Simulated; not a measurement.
# Ionisation potential and electron affinity of PtSe2 (1T monolayer), part 2 of 2

How far do hybrids and GW move each band edge of PtSe2 (1T monolayer) on an absolute scale?

Density functionals and G0W0, plane waves, PAW, Coulomb interaction cut off across the vacuum. Known limits of the many-body steps: not at the basis limit; coarse mesh for a sheet; no spin polarisation; d states lean on the start; no spin-orbit coupling.

So far. Step 5 (PBE0, 6×6×1 mesh): The gap stands +1.22 eV against PBEsol. Step 6 (G0W0@PBEsol, 170 bands, 6×6×1 mesh): The gap on the mesh goes from 1.69 eV to 2.42 eV, a correction of +0.73 eV. Between the two edge states, bare exchange in place of the xc potential would open the gap by 4.63 eV, and correlation takes back 3.90 eV. The start differs from the 1.42 eV found before because this mesh misses an edge.

**7. G0W0@PBEsol, 435 bands, 6×6×1 mesh**

Level of this step: G0W0 on PBEsol, plane waves, PAW; PAW set soft_1.

Another rung: the empty bands reach about as high as the screening cutoff, so the two stay in balance.

Contents of input.yaml:

```yaml
crystal:
  lattice:
    - [3.7031659121, 0.0, 0.0]
    - [-1.851582956, 3.2070357543, 0.0]
    - [0.0, 0.0, 28.4]
  atoms:
    - { symbol: Pt, position: [0.0, 0.0, 0.5] }
    - { symbol: Se, position: [0.3333333333, 0.6666666667, 0.5454944555] }
    - { symbol: Se, position: [0.6666666667, 0.3333333333, 0.4545055445] }
  periodic: [true, true, false]
kpoints:
  mp_grid: { grid: [6, 6, 1] }
hamiltonian:
  xc: pbesol
  pseudopotentials: { kind: paw, paw: { folder: soft_1 }, xc_functional: pbe }
scf:
  occupations: { method: fixed }
gw:
  n_empty_bands: 410
  ecut_chi: 66.0
  qp_bands: [v2, c2]
  qp_kpoints: band_edges
  screening: { model: contour_deformation }
```

Run with:

```console
$ dft run input.yaml --threads 3 --pin off --max-ram 92160MiB --backend cuda --events-out ev --progress --plain --runs-dir out --devices 1 --max-vram 13GiB
```

Numbers of over 12 decimals in the logs are rounded to 6 here.

What it wrote:

```text
GPUs: using 1 of 1 available (devices: 1).
[...]
GPU FFT provider: cuFFT
GPU libraries: cuBLAS 13.8.2, cuFFT 12.4.0, cuSOLVER 12.3.4
Crystal: 3 atoms, lattice volume = 337.284 Å³
Basis set: ecut = 420 eV, 6635 PW (Γ)
Bands: 30, of which v1, the nominal top of the filled ones, is band 25 counted from 1 (24 counted from 0)
Symmetry: 12 space group operations
[...]
k-points: 7 of 36
[...]
1    27     -3.0003   -16.3437    -3.0539   -20.0554  0.6913    -2.3059    -2.3425  root
[...]
6    24     -6.7271   -25.1849     3.4240   -21.5291  0.6891    -6.9617    -6.9590  root
     6    25     -6.7271   -25.1849     3.4240   -21.5291  0.6891    -6.9617    -6.9590  root
     6    26     -3.8997   -15.7059    -2.9081   -19.2546  0.7114    -3.2399    -3.2590  root
     6    27     -3.8997   -15.7059    -2.9081   -19.2546  0.7114    -3.2399    -3.2590  root
[key lines of the parts left out:]
SCF converged after 8 iterations
Free energy (F): -23234.921715 eV
Fermi energy:    -5.751531 eV
```

It took 42 s on 1 × NVIDIA H100 80GB HBM3 (shared by 6 runs) with 3 threads of AMD EPYC 7R13 (Zen 3), shared host; peak memory 1.7 GiB; 71 s of CPU time.

This step gave:

```
bands summed                                 : 435
plane waves in the screening matrix          : 439
G0W0 gap on the mesh                         : 2.518 eV
k of the valence top                         : 0, 0, 0
k of the conduction bottom                   : 0, 0.1667, 0
starting gap on the mesh                     : 1.692 eV
least direct G0W0 gap on the computed points : 2.597 eV
```

Against the run with 6×6×1 mesh, 145 empty bands, screening to 33 eV, PAW set soft_1 files, the gap moves by +0.10 eV.

**8. G0W0@PBEsol, 908 bands, 6×6×1 mesh**

input.yaml: that of step 7 with these lines changed.

```diff
@@ -17,5 +17,6 @@
   occupations: { method: fixed }
+  convergence: { dr2_threshold: 1.0e-10 }
 gw:
-  n_empty_bands: 410
-  ecut_chi: 66.0
+  n_empty_bands: 883
+  ecut_chi: 110.0
   qp_bands: [v2, c2]
```

What it wrote:

```text
GPUs: using 1 of 1 available (devices: 1).
[...]
GPU FFT provider: cuFFT
GPU libraries: cuBLAS 13.8.2, cuFFT 12.4.0, cuSOLVER 12.3.4
Crystal: 3 atoms, lattice volume = 337.284 Å³
Basis set: ecut = 420 eV, 6635 PW (Γ)
Bands: 30, of which v1, the nominal top of the filled ones, is band 25 counted from 1 (24 counted from 0)
Symmetry: 12 space group operations
[...]
k-points: 7 of 36
[...]
1    27     -3.0002   -16.3438    -3.2545   -20.0555  0.6888    -2.5279    -2.5430  root
[...]
6    24     -6.7269   -25.1850     3.2178   -21.5292  0.6869    -7.1758    -7.1650  root
     6    25     -6.7269   -25.1850     3.2178   -21.5292  0.6869    -7.1758    -7.1650  root
     6    26     -3.8995   -15.7060    -3.0930   -19.2548  0.7092    -3.4350    -3.4439  root
     6    27     -3.8995   -15.7060    -3.0930   -19.2548  0.7092    -3.4350    -3.4439  root
[key lines of the parts left out:]
SCF converged after 10 iterations
Free energy (F): -23234.921715 eV
Fermi energy:    -5.751414 eV
```

Elapsed: 39 s, on 1 × NVIDIA H100 80GB HBM3 (shared by 6 runs) with 3 threads; peak memory 2.7 GiB.

This step gave:

- bands summed: 908
- plane waves in the screening matrix: 895
- G0W0 gap on the mesh: 2.597 eV
- k of the valence top: 0, 0, 0
- k of the conduction bottom: 0, 0.1667, 0
- starting gap on the mesh: 1.692 eV
- least direct G0W0 gap on the computed points: 2.667 eV

Against the run with 6×6×1 mesh, 410 empty bands, screening to 66 eV, PAW set soft_1 files, the gap moves by +0.08 eV.

**9. G0W0@PBEsol, 1648 bands, 6×6×1 mesh**

input.yaml: that of step 8 with these lines changed.

```diff
@@ -17,6 +17,5 @@
   occupations: { method: fixed }
-  convergence: { dr2_threshold: 1.0e-10 }
 gw:
-  n_empty_bands: 883
-  ecut_chi: 110.0
+  n_empty_bands: 1623
+  ecut_chi: 165.0
   qp_bands: [v2, c2]
```

What it wrote:

```text
GPUs: using 1 of 1 available (devices: 1).
[...]
GPU FFT provider: cuFFT
GPU libraries: cuBLAS 13.8.2, cuFFT 12.4.0, cuSOLVER 12.3.4
Crystal: 3 atoms, lattice volume = 337.284 Å³
Basis set: ecut = 420 eV, 6635 PW (Γ)
Bands: 30, of which v1, the nominal top of the filled ones, is band 25 counted from 1 (24 counted from 0)
Symmetry: 12 space group operations
[...]
k-points: 7 of 36
[...]
1    27     -3.0003   -16.3437    -3.3812   -20.0554  0.6874    -2.6628    -2.6698  root
[...]
6    24     -6.7271   -25.1849     3.0994   -21.5291  0.6860    -7.3022    -7.2836  root
     6    25     -6.7271   -25.1849     3.0994   -21.5291  0.6860    -7.3022    -7.2836  root
     6    26     -3.8997   -15.7059    -3.2092   -19.2546  0.7079    -3.5555    -3.5601  root
     6    27     -3.8997   -15.7059    -3.2092   -19.2546  0.7079    -3.5555    -3.5601  root
[key lines of the parts left out:]
SCF converged after 8 iterations
Free energy (F): -23234.921715 eV
Fermi energy:    -5.751531 eV
```

Elapsed: 1.9 min, on 1 × NVIDIA H100 80GB HBM3 (shared by 6 runs) with 3 threads; peak memory 5.1 GiB.

Numbers from this step:

* bands summed: 1648
* plane waves in the screening matrix: 1595
* G0W0 gap on the mesh: 2.618 eV
* k of the valence top: 0, 0, 0
* k of the conduction bottom: 0, 0.1667, 0
* starting gap on the mesh: 1.692 eV
* least direct G0W0 gap on the computed points: 2.685 eV

Against the run with 6×6×1 mesh, 883 empty bands, screening to 110 eV, PAW set soft_1 files, the gap moves by +0.02 eV.

**10. Edges on one scale**

Energies in eV below the vacuum level of the top face. Times are wall times on 1 × NVIDIA H100 80GB HBM3 (shared by 6 runs) with 3 threads of AMD EPYC 7R13 (Zen 3), shared host, good to a factor of about two.

```csv
level,mesh,ionisation potential,electron affinity,difference,time
PBEsol,6×6×1,5.75,4.32,1.42,9.5 s
r2SCAN,9×9×1,6.01,4.35,1.66,7.1 s
HSE06,6×6×1,6.18,4.16,2.02,34 s
PBE0,6×6×1,6.51,3.87,2.64,31 s
"G0W0@PBEsol, 170 bands",6×6×1,5.59,3.17,2.42,12 s
"G0W0@PBEsol, 435 bands",6×6×1,5.95,3.43,2.52,42 s
"G0W0@PBEsol, 908 bands",6×6×1,6.22,3.62,2.60,39 s
"G0W0@PBEsol, 1648 bands",6×6×1,6.36,3.74,2.62,1.9 min
```

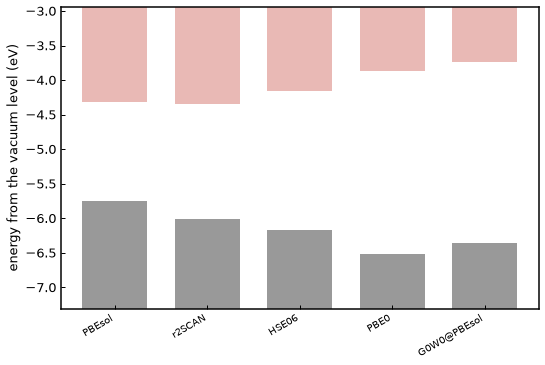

Valence (lower) and conduction (upper) bands against the vacuum level.

**11. Results**

* PBEsol: IP 5.75 eV, EA 4.32 eV
* r2SCAN: IP 6.01 eV, EA 4.35 eV
* HSE06: IP 6.18 eV, EA 4.16 eV
* PBE0: IP 6.51 eV, EA 3.87 eV
* G0W0@PBEsol, 1648 bands (short of the band limit): IP 6.36 eV, EA 3.74 eV
* estimated G0W0 limit: IP 6.53 eV, EA 3.88 eV
* known limits: not at the basis limit; coarse mesh for a sheet; no spin polarisation; d states lean on the start; no spin-orbit coupling

In words: From 170 to 1648 bands the ionisation potential grows by +0.76 eV while the gap changes by +0.20 eV. A line in one over the bands estimates limits of 6.53 eV and 3.88 eV; the pair below gives 6.46 eV for the first, so the estimate is still climbing and is likely low. The 6×6×1 mesh misses a band edge: over a band path and the mesh of a run apart the PBEsol gap is 1.42 eV, so the G0W0 gap over the zone may lie about 0.27 eV below its value on the mesh. Absolute G0W0 levels, the valence edge above all, usually converge more slowly with bands than the gap, and all values hold for this one mesh. The mesh in the plane is coarse for a sheet; gap and any exciton binding can still move on denser ones. The runs have no spin polarisation. For a closed low-spin shell that is the natural state; where a d or f shell is open it is a constraint, and the gap is then not the crystal's own. With d states at the gap, one-shot GW leans hard on its start. The many-body steps are scalar-relativistic: spin-orbit coupling is not in them.

[Paths, hosts, dates, memory and timing lines, banners, echoed tables and standing remarks are left out of the program output.]

[Logs are printed without paths, hosts, clocks, repeated set-up lines and the standing remarks that a program may print on its own settings, such as how far it seeks lower states.]

[Runs of the session that timed out or met a known fault of the program may be left out.]

[Cells called generated may have been cut or substituted from an entry of the Crystallography Open Database or the Materials Project.]

[Hosts, paths, dates, database ids (printed as entryN), source tags and the programs' standing remarks are cut or masked in the printed files.]
